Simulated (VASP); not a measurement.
# BaTiS$_{3}$: geometry relaxation (part 1 of 8)

The run: geometry relaxation of BaTiS$_{3}$ (P6₃cm, 30 atoms in the cell). Method and program: Kohn-Sham DFT of a periodic cell, PBEsol, VASP PAW PBE potentials, recommended (VASP 6.6.1).

The run did not end well.

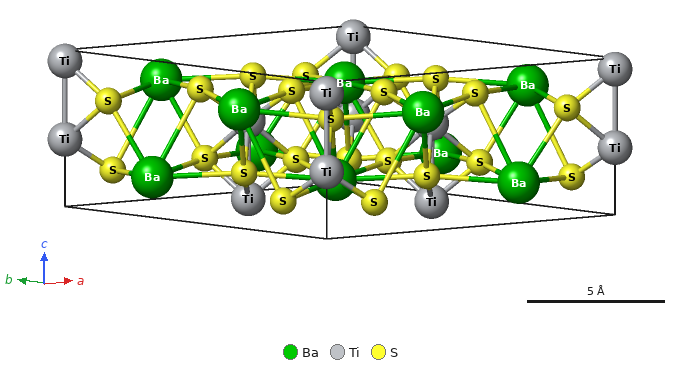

Fig. 1: The structure as given in the input (ball-and-stick view of the cell of the calculation, seen at an oblique angle). An atom can appear more than once, as a periodic image.

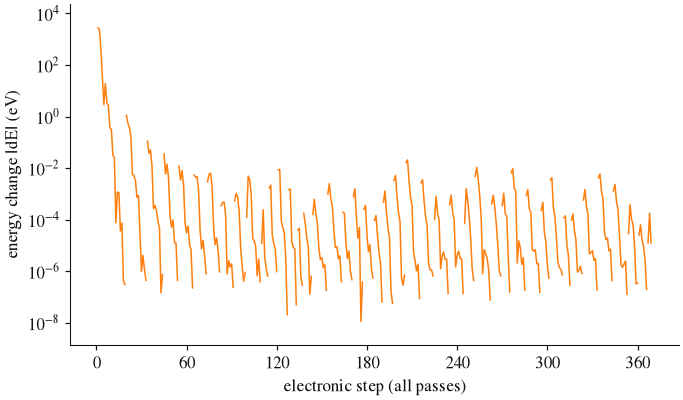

Fig. 2: Convergence of the self-consistent field: energy change |dE| against the electronic step. Each stretch between dotted lines is the SCF of one geometry step of a relaxation. The 44 ionic steps take 3 to 19 electronic steps each. The density is held fixed in the first few steps, and dE rises again when its update begins.

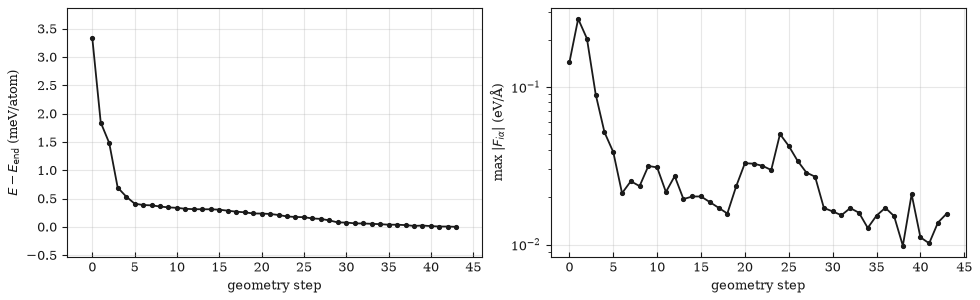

Fig. 3: Progress of the relaxation, step by step (steps are counted from 0).

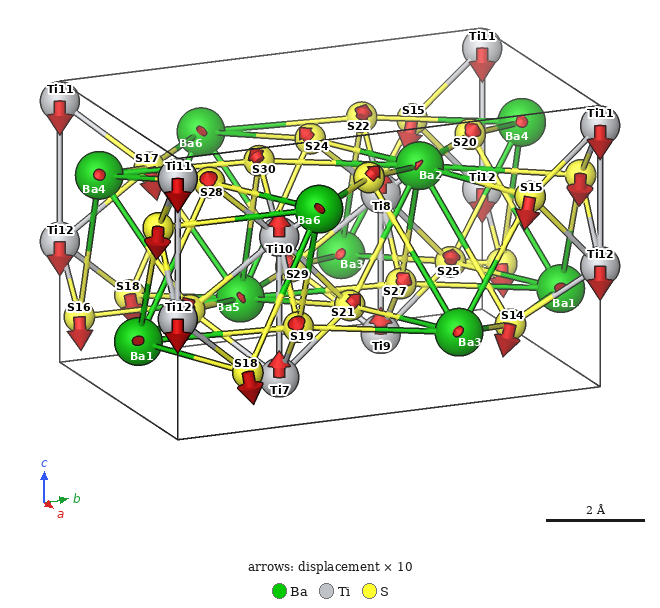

Fig. 4: The starting structure with the displacements (without the part carried along by the change of the cell) as red arrows, magnified 10 times (ball-and-stick view of the cell of the calculation, seen slightly off an axis). The run was cut off at its time limit before the relaxation converged, so the last structure is only a point on the way. After 43 geometry steps the energy has fallen by 3.3 meV per atom. Largest force component: 0.14 eV/Å at the start, 0.016 eV/Å at the end. The largest moves relative to the cell, 0.073 Å, are those of Ti11 and Ti12. By element the largest moves are Ti 0.073 Å, S 0.072 Å, Ba 0.011 Å. The volume changes by −2.4 %, with a = b 11.671 → 11.574 Å (−0.8 %), c 5.833 → 5.788 Å (−0.8 %). Among the contacts that change: Ba1–S13 3.282 → 3.190 Å, Ba1–S20 3.339 → 3.285 Å, Ba1–S19 3.364 → 3.324 Å, Ti11–Ti12 2.916 → 2.894 Å. Among the angles that change: Ba4–S17–Ba6 170.2° → 167.7°. The space group stays P6_3cm (No. 185). (Atoms are counted from 1 in the order of the input.)

The input that produced these results follows, with the program's output.

INCAR:
```
SYSTEM = BaTiS3
PREC = Accurate ; ENCUT = 600
EDIFF = 1E-6 ; ISMEAR = 0
SIGMA = 0.03 ; LREAL = Auto
LASPH = .TRUE. ; NELM = 80
ALGO = Normal ; ISIF = 3
LWAVE = .FALSE. ; LCHARG = .FALSE.
GGA = PS ; IBRION = 2
NSW = 90 ; EDIFFG = -0.01
```

KPOINTS:
```
regular mesh
0
G
  3 3 5
  0 0 0
```

POSCAR:
```
BaTiS3
1.0
   11.6710000000      0.0000000000      0.0000000000
   -5.8355000000     10.1073824900      0.0000000000
    0.0000000000      0.0000000000      5.8330000000
Ba Ti S
6 6 18
Direct
    0.6657700000      0.0000000000      0.2569000000
    0.6657700000      0.6657700000      0.7569000000
    0.0000000000      0.6657700000      0.2569000000
    0.3342300000      0.0000000000      0.7569000000
    0.3342300000      0.3342300000      0.2569000000
    0.0000000000      0.3342300000      0.7569000000
    0.6666666700      0.3333333300      0.0668000000
    0.3333333300      0.6666666700      0.5668000000
    0.3333333300      0.6666666700      0.0668000000
    0.6666666700      0.3333333300      0.5668000000
    0.0000000000      0.0000000000      0.9287000000
    0.0000000000      0.0000000000      0.4287000000
    0.8341600000      0.0000000000      0.7075000000
    0.8341600000      0.8341600000      0.2075000000
    0.0000000000      0.8341600000      0.7075000000
    0.1658400000      0.0000000000      0.2075000000
    0.1658400000      0.1658400000      0.7075000000
    0.0000000000      0.1658400000      0.2075000000
    0.8320700000      0.3321900000      0.2919000000
    0.4998800000      0.8320700000      0.7919000000
    0.6678100000      0.4998800000      0.2919000000
    0.1679300000      0.6678100000      0.7919000000
    0.5001200000      0.1679300000      0.2919000000
    0.3321900000      0.5001200000      0.7919000000
    0.3321900000      0.8320700000      0.2919000000
    0.8320700000      0.4998800000      0.7919000000
    0.4998800000      0.6678100000      0.2919000000
    0.6678100000      0.1679300000      0.7919000000
    0.1679300000      0.5001200000      0.2919000000
    0.5001200000      0.3321900000      0.7919000000
```

Command:
```bash
cat potpaw_PBE.64/Ba_sv/POTCAR potpaw_PBE.64/Ti_sv/POTCAR potpaw_PBE.64/S/POTCAR > POTCAR
mpirun -np 8 vasp_std > vasp.out
```

OSZICAR:
```
N       E                     dE             d eps       ncg     rms          rms(c)
DAV:   1     0.272244012142E+04    0.27224E+04   -0.11568E+05  2592   0.178E+03
DAV:   2     0.255386246000E+03   -0.24671E+04   -0.23801E+04  2680   0.451E+02
DAV:   3    -0.178946248598E+03   -0.43433E+03   -0.41838E+03  3624   0.174E+02
DAV:   4    -0.215566440763E+03   -0.36620E+02   -0.36452E+02  3768   0.481E+01
DAV:   5    -0.218470653160E+03   -0.29042E+01   -0.29023E+01  3896   0.112E+01    0.381E+01
DAV:   6    -0.199391779002E+03    0.19079E+02   -0.17263E+02  3848   0.453E+01    0.309E+01
DAV:   7    -0.195994261839E+03    0.33975E+01   -0.10780E+02  3584   0.360E+01    0.162E+01
DAV:   8    -0.193288287003E+03    0.27060E+01   -0.10388E+01  3648   0.121E+01    0.585E+00
DAV:   9    -0.193659553930E+03   -0.37127E+00   -0.29989E+00  3856   0.450E+00    0.540E+00
DAV:  10    -0.193347520753E+03    0.31203E+00   -0.11375E+00  3560   0.413E+00    0.230E+00
DAV:  11    -0.193378797367E+03   -0.31277E-01   -0.26899E-01  3704   0.177E+00    0.154E+00
DAV:  12    -0.193353628912E+03    0.25168E-01   -0.65351E-02  3536   0.100E+00    0.872E-01
DAV:  13    -0.193353704064E+03   -0.75152E-04   -0.53599E-03  3232   0.241E-01    0.715E-01
DAV:  14    -0.193352537012E+03    0.11671E-02   -0.16110E-03  3712   0.126E-01    0.388E-01
DAV:  15    -0.193351429546E+03    0.11075E-02   -0.20884E-03  3832   0.163E-01    0.202E-01
DAV:  16    -0.193351393062E+03    0.36483E-04   -0.21212E-04  3912   0.346E-02    0.137E-01
DAV:  17    -0.193351319487E+03    0.73576E-04   -0.23527E-04  3600   0.574E-02    0.653E-02
DAV:  18    -0.193351319922E+03   -0.43559E-06   -0.19706E-05  2984   0.120E-02    0.268E-02
DAV:  19    -0.193351320226E+03   -0.30375E-06   -0.90479E-07  1720   0.377E-03
   1 F= -.19335132E+03 E0= -.19335105E+03  d E =-.193351E+03
       N       E                     dE             d eps       ncg     rms          rms(c)
DAV:   1    -0.194458668508E+03   -0.11073E+01   -0.29776E+01  3264   0.233E+01    0.857E+00
DAV:   2    -0.193910779539E+03    0.54789E+00   -0.57239E+00  3416   0.108E+01    0.461E+00
DAV:   3    -0.193544213148E+03    0.36657E+00   -0.21988E+00  3464   0.582E+00    0.325E+00
DAV:   4    -0.193380681982E+03    0.16353E+00   -0.51422E-01  3184   0.272E+00    0.119E+00
DAV:   5    -0.193386346487E+03   -0.56645E-02   -0.13948E-01  3776   0.770E-01    0.945E-01
DAV:   6    -0.193391401733E+03   -0.50552E-02   -0.12628E-02  3584   0.331E-01    0.413E-01
DAV:   7    -0.193394611328E+03   -0.32096E-02   -0.11815E-02  3552   0.298E-01    0.398E-01
DAV:   8    -0.193395345286E+03   -0.73396E-03   -0.54513E-03  3760   0.226E-01    0.304E-01
DAV:   9    -0.193396192456E+03   -0.84717E-03   -0.27241E-03  3576   0.166E-01    0.873E-02
DAV:  10    -0.193396223831E+03   -0.31375E-04   -0.30496E-04  3864   0.378E-02    0.585E-02
DAV:  11    -0.193396222852E+03    0.97876E-06   -0.14256E-05  3000   0.107E-02    0.328E-02
DAV:  12    -0.193396226969E+03   -0.41166E-05   -0.16508E-05  2920   0.123E-02    0.146E-02
DAV:  13    -0.193396225828E+03    0.11406E-05   -0.17580E-06  1832   0.514E-03    0.852E-03
DAV:  14    -0.193396226274E+03   -0.44556E-06   -0.26667E-07  1440   0.217E-03
   2 F= -.19339623E+03 E0= -.19339598E+03  d E =-.449060E-01
       N       E                     dE             d eps       ncg     rms          rms(c)
DAV:   1    -0.193506465253E+03   -0.11024E+00   -0.27543E+00  3256   0.714E+00    0.263E+00
DAV:   2    -0.193469005709E+03    0.37460E-01   -0.63412E-01  3400   0.362E+00    0.153E+00
DAV:   3    -0.193418579841E+03    0.50426E-01   -0.20844E-01  3432   0.180E+00    0.900E-01
DAV:   4    -0.193406080914E+03    0.12499E-01   -0.44737E-02  3056   0.751E-01    0.321E-01
DAV:   5    -0.193406349322E+03   -0.26841E-03   -0.11002E-02  3784   0.220E-01    0.247E-01
DAV:   6    -0.193406708234E+03   -0.35891E-03   -0.13291E-03  3672   0.107E-01    0.122E-01
DAV:   7    -0.193406918661E+03   -0.21043E-03   -0.71756E-04  3608   0.869E-02    0.105E-01
DAV:   8    -0.193407006579E+03   -0.87918E-04   -0.59801E-04  3704   0.706E-02    0.810E-02
DAV:   9    -0.193407051671E+03   -0.45092E-04   -0.26736E-04  3800   0.414E-02    0.238E-02
DAV:  10    -0.193407051814E+03   -0.14392E-06   -0.24381E-05  3552   0.981E-03    0.184E-02
DAV:  11    -0.193407051082E+03    0.73217E-06   -0.13227E-06  1936   0.453E-03
   3 F= -.19340705E+03 E0= -.19340680E+03  d E =-.557309E-01
       N       E                     dE             d eps       ncg     rms          rms(c)
DAV:   1    -0.193443300019E+03   -0.36248E-01   -0.26201E+00  2912   0.592E+00    0.142E+00
DAV:   2    -0.193449164825E+03   -0.58648E-02   -0.37262E-01  3336   0.234E+00    0.102E+00
DAV:   3    -0.193435015142E+03    0.14150E-01   -0.65441E-02  3592   0.101E+00    0.485E-01
DAV:   4    -0.193430633924E+03    0.43812E-02   -0.14111E-02  3360   0.430E-01    0.266E-01
DAV:   5    -0.193430496464E+03    0.13746E-03   -0.38235E-03  3536   0.132E-01    0.143E-01
DAV:   6    -0.193430547613E+03   -0.51149E-04   -0.27472E-04  3688   0.418E-02    0.895E-02
DAV:   7    -0.193430645818E+03   -0.98205E-04   -0.21663E-04  3720   0.432E-02    0.565E-02
DAV:   8    -0.193430658222E+03   -0.12404E-04   -0.14036E-04  3768   0.417E-02    0.282E-02
DAV:   9    -0.193430670289E+03   -0.12067E-04   -0.41539E-05  3536   0.193E-02    0.696E-03
DAV:  10    -0.193430670728E+03   -0.43848E-06   -0.31963E-06  2464   0.423E-03
   4 F= -.19343067E+03 E0= -.19343051E+03  d E =-.236196E-01
       N       E                     dE             d eps       ncg     rms          rms(c)
DAV:   1    -0.193442476158E+03   -0.11806E-01   -0.14391E+00  2896   0.439E+00    0.106E+00
DAV:   2    -0.193445877372E+03   -0.34012E-02   -0.20605E-01  3328   0.174E+00    0.767E-01
DAV:   3    -0.193437850681E+03    0.80267E-02   -0.36422E-02  3608   0.756E-01    0.362E-01
DAV:   4    -0.193435408922E+03    0.24418E-02   -0.78613E-03  3360   0.321E-01    0.199E-01
DAV:   5    -0.193435333318E+03    0.75604E-04   -0.21231E-03  3504   0.990E-02    0.104E-01
DAV:   6    -0.193435364204E+03   -0.30886E-04   -0.14976E-04  3688   0.298E-02    0.641E-02
DAV:   7    -0.193435420393E+03   -0.56189E-04   -0.11355E-04  3784   0.278E-02    0.380E-02
DAV:   8    -0.193435431554E+03   -0.11161E-04   -0.62130E-05  3696   0.270E-02    0.198E-02
DAV:   9    -0.193435438184E+03   -0.66294E-05   -0.19365E-05  3376   0.144E-02    0.468E-03
DAV:  10    -0.193435438408E+03   -0.22453E-06   -0.16060E-06  1960   0.313E-03
   5 F= -.19343544E+03 E0= -.19343533E+03  d E =-.283873E-01
       N       E                     dE             d eps       ncg     rms          rms(c)
DAV:   1    -0.193440787331E+03   -0.53491E-02   -0.66238E-01  3088   0.408E+00    0.641E-01
DAV:   2    -0.193445205695E+03   -0.44184E-02   -0.11734E-01  3232   0.133E+00    0.574E-01
DAV:   3    -0.193440573537E+03    0.46322E-02   -0.20477E-02  3504   0.596E-01    0.233E-01
DAV:   4    -0.193439162134E+03    0.14114E-02   -0.42958E-03  2936   0.198E-01    0.944E-02
DAV:   5    -0.193439200610E+03   -0.38476E-04   -0.69837E-04  3560   0.614E-02    0.729E-02
DAV:   6    -0.193439193296E+03    0.73137E-05   -0.76786E-05  3672   0.280E-02    0.457E-02
DAV:   7    -0.193439208770E+03   -0.15473E-04   -0.49616E-05  3584   0.269E-02    0.274E-02
DAV:   8    -0.193439204709E+03    0.40603E-05   -0.33661E-05  3536   0.233E-02    0.830E-03
DAV:   9    -0.193439205501E+03   -0.79201E-06   -0.41704E-06  2648   0.660E-03
   6 F= -.19343921E+03 E0= -.19343906E+03  d E =-.376709E-02
       N       E                     dE             d eps       ncg     rms          rms(c)
DAV:   1    -0.193442131331E+03   -0.29266E-02   -0.89424E-01  3088   0.474E+00    0.747E-01
DAV:   2    -0.193448084877E+03   -0.59535E-02   -0.15861E-01  3232   0.155E+00    0.669E-01
DAV:   3    -0.193441790610E+03    0.62943E-02   -0.27839E-02  3504   0.694E-01    0.271E-01
DAV:   4    -0.193439885811E+03    0.19048E-02   -0.57952E-03  2936   0.230E-01    0.110E-01
DAV:   5    -0.193439936138E+03   -0.50327E-04   -0.94919E-04  3528   0.722E-02    0.850E-02
DAV:   6    -0.193439925459E+03    0.10680E-04   -0.10880E-04  3688   0.334E-02    0.534E-02
DAV:   7    -0.193439944908E+03   -0.19449E-04   -0.68117E-05  3624   0.320E-02    0.332E-02
DAV:   8    -0.193439938983E+03    0.59248E-05   -0.47197E-05  3560   0.276E-02    0.943E-03
DAV:   9    -0.193439939924E+03   -0.94120E-06   -0.60963E-06  2856   0.771E-03
   7 F= -.19343994E+03 E0= -.19343973E+03  d E =-.450152E-02
       N       E                     dE             d eps       ncg     rms          rms(c)
DAV:   1    -0.193440287662E+03   -0.34868E-03   -0.69798E-02  3104   0.133E+00    0.209E-01
DAV:   2    -0.193440751502E+03   -0.46384E-03   -0.12387E-02  3224   0.432E-01    0.184E-01
DAV:   3    -0.193440273783E+03    0.47772E-03   -0.21360E-03  3504   0.192E-01    0.763E-02
DAV:   4    -0.193440125590E+03    0.14819E-03   -0.46091E-04  2920   0.651E-02    0.302E-02
DAV:   5    -0.193440126370E+03   -0.77997E-06   -0.73198E-05  3472   0.201E-02    0.233E-02
DAV:   6    -0.193440123817E+03    0.25531E-05   -0.76516E-06  3336   0.900E-03    0.147E-02
DAV:   7    -0.193440122377E+03    0.14403E-05   -0.49055E-06  2576   0.877E-03    0.896E-03
DAV:   8    -0.193440120440E+03    0.19367E-05   -0.33994E-06  2328   0.828E-03    0.217E-03
DAV:   9    -0.193440120202E+03    0.23876E-06   -0.60401E-07  1480   0.311E-03
   8 F= -.19344012E+03 E0= -.19343993E+03  d E =-.468179E-02
       N       E                     dE             d eps       ncg     rms          rms(c)
DAV:   1    -0.193440646931E+03   -0.52649E-03   -0.11654E-01  3064   0.205E+00    0.285E-01
DAV:   2    -0.193441696970E+03   -0.10500E-02   -0.24256E-02  3256   0.595E-01    0.209E-01
DAV:   3    -0.193440948869E+03    0.74810E-03   -0.36667E-03  3328   0.252E-01    0.117E-01
DAV:   4    -0.193440735190E+03    0.21368E-03   -0.66566E-04  2888   0.883E-02    0.436E-02
DAV:   5    -0.193440727387E+03    0.78030E-05   -0.20648E-04  3776   0.300E-02    0.312E-02
DAV:   6    -0.193440728911E+03   -0.15238E-05   -0.22887E-05  3480   0.147E-02    0.155E-02
DAV:   7    -0.193440728507E+03    0.40380E-06   -0.16704E-05  3616   0.109E-02    0.120E-02
DAV:   8    -0.193440727617E+03    0.88982E-06   -0.62804E-06  2968   0.734E-03
   9 F= -.19344073E+03 E0= -.19344050E+03  d E =-.607416E-03
       N       E                     dE             d eps       ncg     rms          rms(c)
DAV:   1    -0.193440851073E+03   -0.12257E-03   -0.54258E-01  3064   0.441E+00    0.614E-01
DAV:   2    -0.193445753684E+03   -0.49026E-02   -0.11305E-01  3248   0.129E+00    0.452E-01
DAV:   3    -0.193442197608E+03    0.35561E-02   -0.17130E-02  3328   0.544E-01    0.252E-01
DAV:   4    -0.193441197971E+03    0.99964E-03   -0.31060E-03  2872   0.190E-01    0.940E-02
DAV:   5    -0.193441180016E+03    0.17955E-04   -0.96529E-04  3784   0.649E-02    0.671E-02
DAV:   6    -0.193441195399E+03   -0.15382E-04   -0.10573E-04  3600   0.314E-02    0.331E-02
DAV:   7    -0.193441204397E+03   -0.89983E-05   -0.78689E-05  3720   0.224E-02    0.253E-02
DAV:   8    -0.193441205053E+03   -0.65585E-06   -0.26350E-05  3584   0.144E-02    0.180E-02
DAV:   9    -0.193441202079E+03    0.29739E-05   -0.12036E-05  3208   0.110E-02    0.313E-03
DAV:  10    -0.193441201692E+03    0.38694E-06   -0.13092E-06  1648   0.313E-03
  10 F= -.19344120E+03 E0= -.19344091E+03  d E =-.108149E-02
       N       E                     dE             d eps       ncg     rms          rms(c)
DAV:   1    -0.193441190023E+03    0.12056E-04   -0.15630E-02  3120   0.781E-01    0.415E-02
DAV:   2    -0.193441432630E+03   -0.24261E-03   -0.26820E-03  2680   0.165E-01    0.276E-02
DAV:   3    -0.193441436051E+03   -0.34207E-05   -0.10351E-04  3696   0.341E-02    0.155E-02
DAV:   4    -0.193441434744E+03    0.13073E-05   -0.11154E-05  3016   0.120E-02    0.127E-02
DAV:   5    -0.193441434101E+03    0.64254E-06   -0.61602E-06  2616   0.888E-03
  11 F= -.19344143E+03 E0= -.19344113E+03  d E =-.232409E-03
       N       E                     dE             d eps       ncg     rms          rms(c)
DAV:   1    -0.193439762806E+03    0.16719E-02   -0.14067E-01  3120   0.234E+00    0.127E-01
DAV:   2    -0.193441948715E+03   -0.21859E-02   -0.24192E-02  2704   0.495E-01    0.826E-02
DAV:   3    -0.193441973803E+03   -0.25088E-04   -0.92734E-04  3680   0.103E-01    0.469E-02
DAV:   4    -0.193441961635E+03    0.12168E-04   -0.10184E-04  3432   0.363E-02    0.369E-02
DAV:   5    -0.193441954349E+03    0.72856E-05   -0.51561E-05  3432   0.249E-02    0.114E-02
DAV:   6    -0.193441955312E+03   -0.96255E-06   -0.51743E-06  3032   0.674E-03
  12 F= -.19344196E+03 E0= -.19344162E+03  d E =-.753620E-03
       N       E                     dE             d eps       ncg     rms          rms(c)
DAV:   1    -0.193433372061E+03    0.85823E-02   -0.56325E-01  3120   0.469E+00    0.255E-01
DAV:   2    -0.193442133614E+03   -0.87616E-02   -0.96952E-02  2712   0.990E-01    0.165E-01
```

Run time: the PBEsol cell relaxation behind this (30 atoms in its input) was stopped at its time limit after 2.5 h of wall time on 8 MPI ranks of Intel Xeon Platinum 8488C (Sapphire Rapids). The host was shared with other jobs, which can slow a run.
